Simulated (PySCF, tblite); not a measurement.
# C4H4O2: tautomers, NMR shifts

Wanted: tautomers, NMR shifts for C4H4O2 (`O=C(O)C1C=C1`).

Computed with tblite 0.8.0 and PySCF 2.14.0 and routines of our own; the level stands in each step. Atoms count from 0.

## 1. The starting structure

10 atoms, charge 0, multiplicity 1; geometry from: start built from the parent or by distance geometry.

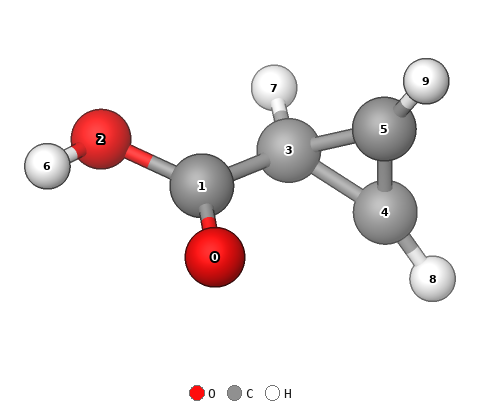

The starting geometry (oxygen red, carbon grey, hydrogen white).

## 2. Optimising the geometry with GFN2-xTB

The job: settings as JSON, then the geometry in Å.

```
{"job": {"kind": "relax", "xc": "GFN2-xTB", "basis": "xTB"}, "charge": 0, "multiplicity": 1}
O      1.081700    -0.754000    -1.205600
C      0.988800    -0.238500    -0.067500
O      2.177200     0.059300     0.676800
C     -0.346500     0.030500     0.549600
C     -1.547000    -0.519800    -0.100500
C     -1.229700     0.761900    -0.399000
H      3.032400    -0.133500     0.181600
H     -0.402200     0.463900     1.588700
H     -2.256100    -1.332800    -0.323100
H     -1.480700     1.672300    -0.946100
```

Started as:

```
$ OMP_NUM_THREADS=1 python redox_run.py task.json out
```

One launch serves the whole session: the jobs run in the order shown.

What it wrote:

```text
step      E/eV     max force
  0    -506.56732    3.656
  1    -506.96067    4.043
  2    -507.10505    1.404
  3    -507.15160    0.599
  4    -507.20688    0.612
  5    -507.24399    0.873
  6    -507.27280    0.780
  7    -507.28699    0.668
  8    -507.29495    0.254
  9    -507.30076    0.196
 10    -507.30322    0.154
 11    -507.30595    0.153
 12    -507.30742    0.121
 13    -507.30883    0.126
 14    -507.31026    0.151
 15    -507.31181    0.147
 16    -507.31301    0.107
 17    -507.31389    0.085
 18    -507.31476    0.084
 19    -507.31581    0.127
 20    -507.31698    0.141
 21    -507.31810    0.109
 22    -507.31902    0.067
 23    -507.31972    0.065
 24    -507.32023    0.069
 25    -507.32061    0.056
 26    -507.32096    0.070
 27    -507.32134    0.085
 28    -507.32169    0.066
 29    -507.32197    0.066
 30    -507.32223    0.080
 31    -507.32259    0.092
 32    -507.32319    0.105
 33    -507.32415    0.123
 34    -507.32533    0.128
 35    -507.32645    0.096
 36    -507.32725    0.068
 37    -507.32771    0.053
 38    -507.32810    0.053
 39    -507.32843    0.056
 40    -507.32869    0.040
 41    -507.32887    0.046
 42    -507.32901    0.033
 43    -507.32910    0.026
 44    -507.32917    0.019
 45    -507.32921    0.018
 46    -507.32924    0.018
 47    -507.32926    0.014
 48    -507.32927    0.011
 49    -507.32929    0.013
 50    -507.32932    0.018
 51    -507.32936    0.025
 52    -507.32940    0.025
 53    -507.32944    0.015
 54    -507.32945    0.009
```

Along the way: (not every step is listed)

| step | energy from step 0 (eV) | largest force (eV/Å) |
| --- | --- | --- |
| 0 | 0.0000 | 3.6556 |
| 1 | -0.3933 | 4.0429 |
| 2 | -0.5377 | 1.4041 |
| 3 | -0.5843 | 0.5992 |
| 4 | -0.6396 | 0.6120 |
| 5 | -0.6767 | 0.8733 |
| 6 | -0.7055 | 0.7802 |
| 7 | -0.7197 | 0.6678 |
| 8 | -0.7276 | 0.2542 |
| 12 | -0.7401 | 0.1215 |
| 16 | -0.7457 | 0.1066 |
| 20 | -0.7497 | 0.1407 |
| 24 | -0.7529 | 0.0688 |
| 28 | -0.7544 | 0.0663 |
| 32 | -0.7559 | 0.1047 |
| 36 | -0.7599 | 0.0685 |
| 40 | -0.7614 | 0.0404 |
| 44 | -0.7618 | 0.0193 |
| 48 | -0.7620 | 0.0110 |
| 49 | -0.7620 | 0.0127 |
| 50 | -0.7620 | 0.0185 |
| 51 | -0.7620 | 0.0252 |
| 52 | -0.7621 | 0.0249 |
| 53 | -0.7621 | 0.0152 |
| 54 | -0.7621 | 0.0086 |

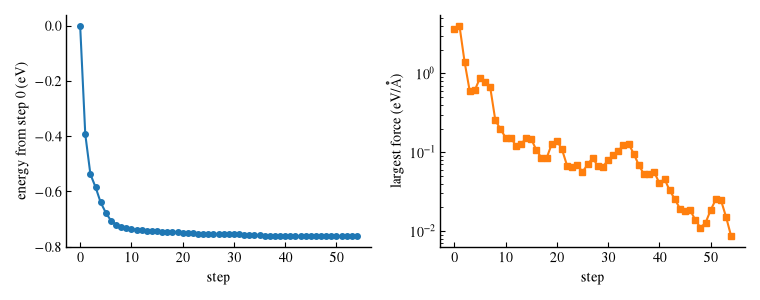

Energy and force, step by step.

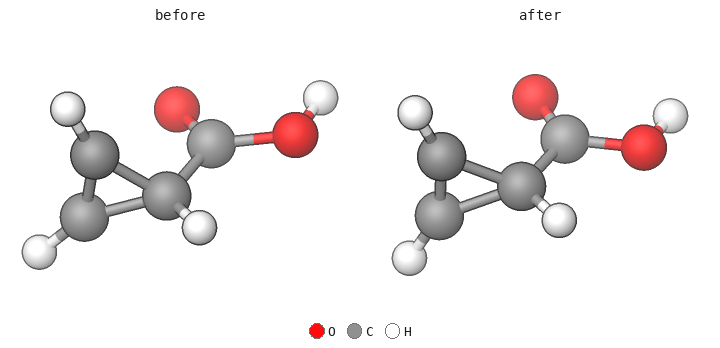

The geometry before (left) and after (right).

Distances of close pairs at the start and the end, largest changes first:

| bond | before (Å) | after (Å) | change (Å) |
| --- | --- | --- | --- |
| C1–O2 | 1.434 | 1.345 | -0.089 |
| C4–C5 | 1.354 | 1.291 | -0.063 |
| O0–C1 | 1.253 | 1.205 | -0.048 |
| C3–H7 | 1.127 | 1.085 | -0.042 |
| C3–C4 | 1.472 | 1.514 | +0.042 |
| C4–H8 | 1.102 | 1.060 | -0.041 |
| O2–H6 | 1.007 | 0.970 | -0.037 |
| C5–H9 | 1.091 | 1.060 | -0.031 |

The next job starts from the end point, and lists it.

## 3. Harmonic vibrations with GFN2-xTB

The job: settings as JSON, then the geometry in Å.

```
{"job": {"kind": "ir", "xc": "GFN2-xTB", "basis": "xTB"}, "charge": 0, "multiplicity": 1}
O      1.194657    -0.541268    -1.279627
C      1.016800    -0.191818    -0.140066
O      2.022462    -0.094225     0.747655
C     -0.285890     0.174035     0.454460
C     -1.534448    -0.471178    -0.107761
C     -1.347558     0.758272    -0.452876
H      2.860065    -0.342765     0.326175
H     -0.233934     0.459240     1.499867
H     -2.068977    -1.386648    -0.120306
H     -1.605411     1.645664    -0.972577
```

What it wrote:

```text
mode    cm-1     km/mol
  1      80.4      2.50
  2     210.6      3.29
  3     244.9      1.19
  4     433.7     18.22
  5     607.5    118.79
  6     623.7     22.22
  7     651.7      2.92
  8     724.7    101.45
  9     752.8     48.56
 10     851.9      7.49
 11     898.8     13.91
 12     908.6      8.43
 13     942.7      5.02
 14    1006.3     17.61
 15    1113.3    393.16
 16    1160.5     23.79
 17    1213.7     39.58
 18    1307.5    138.71
 19    1770.3    352.90
 20    1794.9     87.10
 21    3020.6     36.27
 22    3245.4      0.01
 23    3273.3      0.50
 24    3452.6     32.20
ZPE 181.176  H(298)-E 199.094  G(298)-E 104.453 kJ/mol  S 317.43 J/(mol K)
```

The strongest bands and the atoms that carry them (share of the mass-weighted mode):

| cm⁻¹ | km/mol | atoms |
| --- | --- | --- |
| 608 | 118.8 | H6 78 % |
| 725 | 101.5 | C1 62 % |
| 753 | 48.6 | H9 38 %, H8 38 % |
| 1113 | 393.2 | O2 34 %, H6 28 %, C1 21 % |
| 1214 | 39.6 | H6 35 %, C1 27 %, H7 20 % |
| 1308 | 138.7 | H7 41 %, C3 29 %, C1 21 % |
| 1770 | 352.9 | C1 51 %, O0 28 % |
| 1795 | 87.1 | C4 34 %, C5 34 %, C1 13 % |

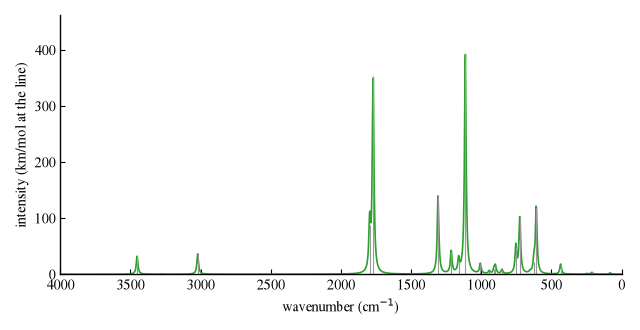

The infrared spectrum from these modes, unscaled. Lines are broadened to a width of 14 cm⁻¹ (Lorentzian).

## 4. Relaxing the molecule at PBE0-D3(BJ)/def2-SVP

The job, as its differences from that of step 3:

```diff
@@ -1,2 +1,2 @@
-{"job": {"kind": "ir", "xc": "GFN2-xTB", "basis": "xTB"}, "charge": 0, "multiplicity": 1}
+{"job": {"xc": "PBE0", "basis": "def2-SVP", "d3": "d3bj", "grid": 1, "kind": "geom"}, "charge": 0, "multiplicity": 1}
 O      1.194657    -0.541268    -1.279627
```

What it wrote:

```text
step   0  E = -304.64462214  max force = 0.019830
step   1  E = -304.64589033  max force = 0.004792
step   2  E = -304.64606153  max force = 0.004610
step   3  E = -304.64607902  max force = 0.003417
step   4  E = -304.64623737  max force = 0.001353
step   5  E = -304.64628712  max force = 0.000683
step   6  E = -304.64633529  max force = 0.001034
step   7  E = -304.64634769  max force = 0.000948
step   8  E = -304.64635332  max force = 0.000459
step   9  E = -304.64635458  max force = 0.000197
optimisation converged
```

It took 94 s on 1 thread of Intel Xeon at 2.50GHz, shared host; peak memory 0.43 GiB.

Step by step:

| step | energy from step 0 (eV) | largest force component (eV/Å) |
| --- | --- | --- |
| 0 | 0.0000 | 1.0197 |
| 1 | -0.0345 | 0.2464 |
| 2 | -0.0392 | 0.2371 |
| 3 | -0.0396 | 0.1757 |
| 4 | -0.0440 | 0.0696 |
| 5 | -0.0453 | 0.0351 |
| 6 | -0.0466 | 0.0532 |
| 7 | -0.0470 | 0.0487 |
| 8 | -0.0471 | 0.0236 |
| 9 | -0.0471 | 0.0101 |

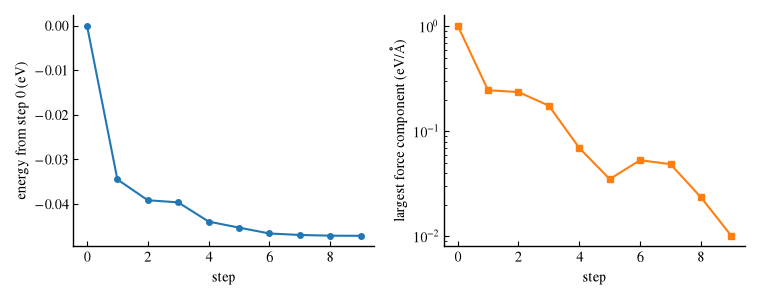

Energy and force, step by step.

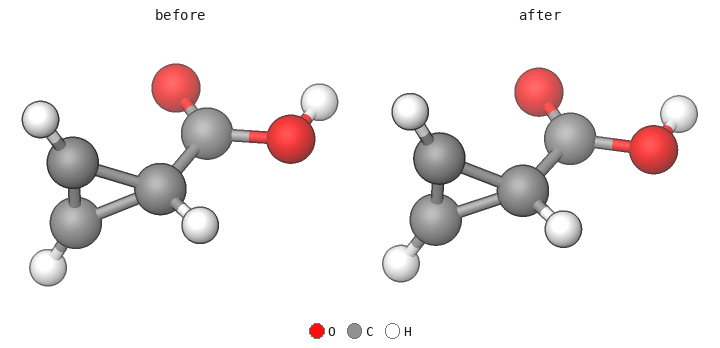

The geometry before (left) and after (right).

Close pairs (by a distance rule), those that changed most:

| bond | before (Å) | after (Å) | change (Å) |
| --- | --- | --- | --- |
| C4–H8 | 1.060 | 1.086 | +0.026 |
| C5–H9 | 1.060 | 1.086 | +0.025 |
| C1–C3 | 1.478 | 1.494 | +0.016 |
| C3–H7 | 1.085 | 1.099 | +0.014 |
| C3–C5 | 1.514 | 1.503 | -0.011 |
| C3–C4 | 1.514 | 1.503 | -0.010 |
| C1–O2 | 1.345 | 1.340 | -0.005 |
| O0–C1 | 1.205 | 1.205 | -0.001 |

The end geometry stands in the next job.

| at the end point | value |
| --- | --- |
| point group (found at 0.08 Å tolerance) | Cs |
| rotational constants (GHz, main isotopes) | 8.570, 2.835, 2.443 |
| dipole moment (D) | 1.34 |

## 5. Harmonic vibrations (C₄H₄O₂): PBE0-D3(BJ)/def2-SVP

The job: settings as JSON, then the geometry in Å.

```
{"job": {"xc": "PBE0", "basis": "def2-SVP", "d3": "d3bj", "grid": 2, "kind": "hessian"}, "charge": 0, "multiplicity": 1}
O      1.193591    -0.591127    -1.263624
C      1.015715    -0.266466    -0.117379
O      1.993168    -0.270900     0.799171
C     -0.286770     0.184093     0.460081
C     -1.554149    -0.348860    -0.147689
C     -1.264695     0.871001    -0.451714
H      2.792804    -0.573000     0.341654
H     -0.237661     0.437424     1.528477
H     -2.181310    -1.232079    -0.220522
H     -1.459983     1.801446    -0.975880
```

What it wrote:

```text
coarse grid: 9000 points
cycle   1  E = -304.4359626336  dE =  1.164e+00  |g| = 8.901e-01  |ddm| = 3.560e+00
cycle   2  E = -304.1372554393  dE =  2.987e-01  |g| = 1.540e+00  |ddm| = 2.854e+00
cycle   3  E = -304.5757490911  dE = -4.385e-01  |g| = 2.754e-01  |ddm| = 2.055e+00
cycle   4  E = -304.5901315442  dE = -1.438e-02  |g| = 6.920e-02  |ddm| = 2.991e-01
cycle   5  E = -304.5909308536  dE = -7.993e-04  |g| = 1.936e-02  |ddm| = 7.093e-02
cycle   6  E = -304.5910182641  dE = -8.741e-05  |g| = 4.366e-03  |ddm| = 2.402e-02
cycle   7  E = -304.5910222181  dE = -3.954e-06  |g| = 1.236e-03  |ddm| = 5.081e-03
final grid: 88736 points
cycle   8  E = -304.6463422369  dE = -9.623e-06  |g| = 1.036e-02  |ddm| = 2.482e-02
cycle   9  E = -304.6463038352  dE =  3.840e-05  |g| = 1.756e-02  |ddm| = 2.802e-02
cycle  10  E = -304.6463632120  dE = -5.938e-05  |g| = 2.169e-03  |ddm| = 1.866e-02
cycle  11  E = -304.6463641684  dE = -9.563e-07  |g| = 2.306e-04  |ddm| = 2.101e-03
cycle  12  E = -304.6463641775  dE = -9.122e-09  |g| = 9.280e-05  |ddm| = 2.815e-04
cycle  13  E = -304.6463641795  dE = -2.000e-09  |g| = 1.248e-05  |ddm| = 9.894e-05
cycle  14  E = -304.6463641795  dE = -3.092e-11  |g| = 3.550e-06  |ddm| = 2.475e-05
converged SCF energy = -304.6463641795

mode    cm-1
  1      81.2
  2     246.0
  3     267.9
  4     459.4
  5     621.5
  6     639.9
  7     692.0
  8     790.1
  9     868.1
 10     889.0
 11     913.1
 12     952.6
 13    1024.3
 14    1073.4
 15    1195.8
 16    1199.7
 17    1307.8
 18    1441.0
 19    1788.9
 20    1890.7
 21    3129.0
 22    3299.4
 23    3350.9
 24    3808.6
ZPE 190.986  H(298)-E 208.237  G(298)-E 114.750 kJ/mol  S 313.56 J/(mol K)
```

Run time: 5.9 min. Hardware: 1 thread of Intel Xeon at 2.50GHz, shared host; peak memory 1.5 GiB.

Zero-point energy 190.99 kJ/mol (xTB gave 181.18).

## 6. Single point (C₄H₄O₂): wB97X-D3(BJ)/def2-TZVP

Geometry: PBE0-D3(BJ)/def2-SVP.

The job, as its differences from that of step 5:

```diff
@@ -1,2 +1,2 @@
-{"job": {"xc": "PBE0", "basis": "def2-SVP", "d3": "d3bj", "grid": 2, "kind": "hessian"}, "charge": 0, "multiplicity": 1}
+{"job": {"kind": "sp", "xc": "wB97X", "basis": "def2-TZVP", "d3": "d3bj", "grid": 2}, "charge": 0, "multiplicity": 1}
 O      1.193591    -0.591127    -1.263624
```

What it wrote:

```text
coarse grid: 9000 points
cycle   1  E = -305.2549594363  dE =  1.421e+00  |g| = 9.374e-01  |ddm| = 2.569e+00
cycle   2  E = -305.1972277737  dE =  5.773e-02  |g| = 1.181e+00  |ddm| = 1.828e+00
cycle   3  E = -305.4237396277  dE = -2.265e-01  |g| = 1.232e-01  |ddm| = 1.087e+00
cycle   4  E = -305.4259331289  dE = -2.194e-03  |g| = 6.467e-02  |ddm| = 1.168e-01
cycle   5  E = -305.4266734013  dE = -7.403e-04  |g| = 1.017e-02  |ddm| = 5.664e-02
cycle   6  E = -305.4267074036  dE = -3.400e-05  |g| = 3.634e-03  |ddm| = 1.516e-02
cycle   7  E = -305.4267124348  dE = -5.031e-06  |g| = 1.276e-03  |ddm| = 7.988e-03
final grid: 88736 points
cycle   8  E = -305.4196629785  dE = -4.167e-05  |g| = 5.203e-03  |ddm| = 4.034e-02
cycle   9  E = -305.4196622797  dE =  6.989e-07  |g| = 5.746e-03  |ddm| = 7.233e-03
cycle  10  E = -305.4196675412  dE = -5.261e-06  |g| = 5.681e-04  |ddm| = 4.247e-03
cycle  11  E = -305.4196675924  dE = -5.121e-08  |g| = 3.758e-04  |ddm| = 6.031e-04
cycle  12  E = -305.4196676195  dE = -2.715e-08  |g| = 6.373e-05  |ddm| = 4.752e-04
cycle  13  E = -305.4196676212  dE = -1.639e-09  |g| = 2.866e-05  |ddm| = 1.389e-04
converged SCF energy = -305.4196676212
```

It took 30 s on 1 thread of Intel Xeon at 2.50GHz, shared host; peak memory 0.7 GiB.

## 7. Single point (C4H4O2): wB97X-D3(BJ)/def2-TZVP in acetonitrile

Geometry: PBE0-D3(BJ)/def2-SVP.

The job, as its differences from that of step 6:

```diff
@@ -1,2 +1,2 @@
-{"job": {"kind": "sp", "xc": "wB97X", "basis": "def2-TZVP", "d3": "d3bj", "grid": 2}, "charge": 0, "multiplicity": 1}
+{"job": {"kind": "sp", "xc": "wB97X", "basis": "def2-TZVP", "d3": "d3bj", "grid": 2, "solvent": "acetonitrile"}, "charge": 0, "multiplicity": 1}
 O      1.193591    -0.591127    -1.263624
```

What it wrote:

```text
final grid: 88736 points
cycle   1  E = -305.4320689494  dE = -1.139e-03  |g| = 2.895e-02  |ddm| = 2.194e-01
cycle   2  E = -305.4321265703  dE = -5.762e-05  |g| = 3.028e-02  |ddm| = 7.308e-02
cycle   3  E = -305.4322771761  dE = -1.506e-04  |g| = 4.968e-03  |ddm| = 2.327e-02
cycle   4  E = -305.4322860477  dE = -8.872e-06  |g| = 1.898e-03  |ddm| = 1.489e-02
cycle   5  E = -305.4322874122  dE = -1.364e-06  |g| = 6.151e-04  |ddm| = 6.774e-03
cycle   6  E = -305.4322875200  dE = -1.077e-07  |g| = 1.955e-04  |ddm| = 1.651e-03
cycle   7  E = -305.4322875367  dE = -1.670e-08  |g| = 7.593e-05  |ddm| = 7.000e-04
cycle   8  E = -305.4322875395  dE = -2.874e-09  |g| = 1.689e-05  |ddm| = 3.230e-04
converged SCF energy = -305.4322875395
```

Run time: 29 s. Hardware: 1 thread of Intel Xeon at 2.50GHz, shared host; peak memory 0.78 GiB.

## 8. Single point (C₄H₄O₂): wB97X-D3(BJ)/def2-TZVP in acetone

Geometry: PBE0-D3(BJ)/def2-SVP.

The job, as its differences from that of step 7:

```diff
@@ -1,2 +1,2 @@
-{"job": {"kind": "sp", "xc": "wB97X", "basis": "def2-TZVP", "d3": "d3bj", "grid": 2, "solvent": "acetonitrile"}, "charge": 0, "multiplicity": 1}
+{"job": {"kind": "sp", "xc": "wB97X", "basis": "def2-TZVP", "d3": "d3bj", "grid": 2, "solvent": "acetone"}, "charge": 0, "multiplicity": 1}
 O      1.193591    -0.591127    -1.263624
```

What it wrote:

```text
final grid: 88736 points
cycle   1  E = -305.4316610236  dE = -1.068e-03  |g| = 2.816e-02  |ddm| = 2.125e-01
cycle   2  E = -305.4317124639  dE = -5.144e-05  |g| = 2.959e-02  |ddm| = 7.054e-02
cycle   3  E = -305.4318560784  dE = -1.436e-04  |g| = 4.779e-03  |ddm| = 2.270e-02
cycle   4  E = -305.4318642059  dE = -8.127e-06  |g| = 1.832e-03  |ddm| = 1.402e-02
cycle   5  E = -305.4318654753  dE = -1.269e-06  |g| = 5.943e-04  |ddm| = 6.476e-03
cycle   6  E = -305.4318655758  dE = -1.005e-07  |g| = 1.890e-04  |ddm| = 1.580e-03
cycle   7  E = -305.4318655913  dE = -1.551e-08  |g| = 7.329e-05  |ddm| = 6.689e-04
cycle   8  E = -305.4318655940  dE = -2.675e-09  |g| = 1.637e-05  |ddm| = 3.103e-04
converged SCF energy = -305.4318655940
```

Wall time 37 s (1 thread of Intel Xeon at 2.50GHz, shared host); peak memory 0.8 GiB.

## 9. Single point (C4H4O2): wB97X-D3(BJ)/def2-TZVP in cyclohexane

Geometry: PBE0-D3(BJ)/def2-SVP.

The job, as its differences from that of step 8:

```diff
@@ -1,2 +1,2 @@
-{"job": {"kind": "sp", "xc": "wB97X", "basis": "def2-TZVP", "d3": "d3bj", "grid": 2, "solvent": "acetone"}, "charge": 0, "multiplicity": 1}
+{"job": {"kind": "sp", "xc": "wB97X", "basis": "def2-TZVP", "d3": "d3bj", "grid": 2, "solvent": "cyclohexane"}, "charge": 0, "multiplicity": 1}
 O      1.193591    -0.591127    -1.263624
```

What it wrote:

```text
final grid: 88736 points
cycle   1  E = -305.4247702246  dE = -1.992e-04  |g| = 1.334e-02  |ddm| = 9.337e-02
cycle   2  E = -305.4247709956  dE = -7.710e-07  |g| = 1.520e-02  |ddm| = 3.179e-02
cycle   3  E = -305.4248084251  dE = -3.743e-05  |g| = 1.909e-03  |ddm| = 1.168e-02
cycle   4  E = -305.4248095193  dE = -1.094e-06  |g| = 7.572e-04  |ddm| = 4.181e-03
cycle   5  E = -305.4248097304  dE = -2.111e-07  |g| = 2.521e-04  |ddm| = 2.494e-03
cycle   6  E = -305.4248097485  dE = -1.806e-08  |g| = 8.116e-05  |ddm| = 6.454e-04
cycle   7  E = -305.4248097510  dE = -2.556e-09  |g| = 3.058e-05  |ddm| = 2.508e-04
converged SCF energy = -305.4248097510
```

Wall time 33 s (1 thread of Intel Xeon at 2.50GHz, shared host); peak memory 0.8 GiB.

(Continued in part 2 of 3.)
